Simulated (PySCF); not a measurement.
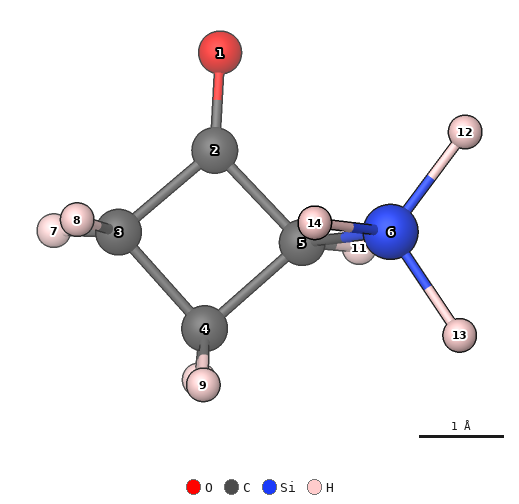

Fig. 1: The structure as given in the input (ball-and-stick view, seen at a tilt; atoms are numbered from 1 in the order of the input). Bond lengths as drawn: C–C 1.52 to 1.56 Å, C–H 1.10 Å, C–O 1.20 Å, C–Si 1.89 Å and H–Si 1.49 to 1.50 Å.

## Run report: C4H8OSi, core-level calculation

The run: core-level calculation of C4H8OSi. Method and program: delta-SCF UKS HF, pcX-2 on the ionised atom, pcseg-1 elsewhere, spin-free X2C (PySCF 2.14.0).

The run did not end well. Figures and captions count atoms from 1; the log counts them from 0 in places.

## Input file
```
{"job": {"kind": "xps", "xc": "HF"}, "charge": 0, "multiplicity": 1}
O      0.735689     1.900584     1.722259
C      0.740970     0.997901     0.938934
C      1.767054     0.461651    -0.054091
C      0.840655    -0.754195    -0.286841
C     -0.261205    -0.097072     0.593029
Si    -1.797118     0.523388    -0.324777
H      2.762788     0.268626     0.373850
H      1.890259     1.125291    -0.925471
H      0.569995    -0.945318    -1.335356
H      1.230700    -1.687462     0.142221
H     -0.598274    -0.669567     1.474264
H     -2.639500     1.369793     0.568383
H     -2.592604    -0.647020    -0.805526
H     -1.359747     1.323917    -1.509793
```

The first line tells a small driver script what to run in PySCF; the rest is the geometry in Å.

Launched with:
```bash
OMP_NUM_THREADS=1 python <driver script> task.json out
```

## The program's output
```
ground state, core basis on atom 0 (O), 159 functions
  cycle   1  E = -520.35248843  |g| = 7.80e-01
  cycle   2  E = -520.43353626  |g| = 6.63e-01
  cycle   3  E = -520.51200791  |g| = 7.66e-02
  cycle   4  E = -520.51490409  |g| = 1.95e-02
  cycle   5  E = -520.51514513  |g| = 8.55e-03
  cycle   6  E = -520.51520121  |g| = 3.79e-03
  cycle   7  E = -520.51520971  |g| = 1.22e-03
  cycle   8  E = -520.51521067  |g| = 2.26e-04
  E(ground) = -520.51521067 Eh
hole in O 1s of atom 0
  cycle   1  E = -499.94603341  |g| = 2.20e+00
  cycle   2  E = -500.46140816  |g| = 1.21e+00
[... 285 cycles left out ...]
  cycle   1  E = -516.31372073  |g| = 1.20e+00
  cycle   2  E = -516.60469926  |g| = 3.96e-01
  cycle   3  E = -516.63323566  |g| = 3.41e-02
  cycle   4  E = -516.63388962  |g| = 1.69e-02
  cycle   5  E = -516.63408149  |g| = 7.53e-03
  cycle   6  E = -516.63416332  |g| = 4.69e-03
  cycle   7  E = -516.63420402  |g| = 2.16e-03
  cycle   8  E = -516.63421688  |g| = 1.04e-03
  cycle   9  E = -516.63422006  |g| = 5.84e-04
  cycle  10  E = -516.63422120  |g| = 4.41e-04
  E(ion) = -516.63422120 Eh   <S^2> = 0.7617   hole on atom = 1.002   binding energy = 106.601 eV
  2p3/2 = 106.405 eV   2p1/2 = 106.999 eV
```

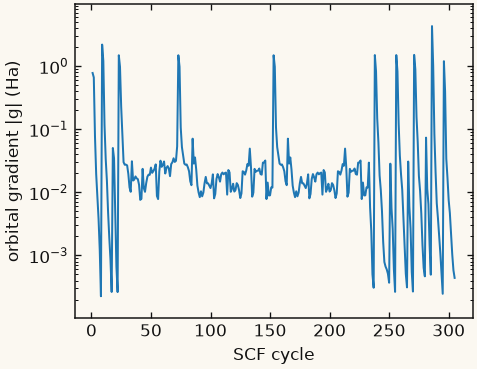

Fig. 2: Convergence of the self-consistent field: orbital gradient |g| against the SCF cycle. All cycles printed in the log are drawn one after another.

## Outcome

- outcome: not converged
- hardware: 1 CPU thread, shared host
- wall time: 2.2 min
- peak memory: 0.59 GiB

The run did not converge. At least one of its steps failed, so the values that rest on that step are not results. The core-hole state is spin-contaminated. Checks after the run noted: C1s on atom 1: valence filled by overlap, may be an excited ion; C1s on atom 1: not converged or hole moved.

Hardware used: one thread of Arm Neoverse N1. The machine was shared with other jobs.
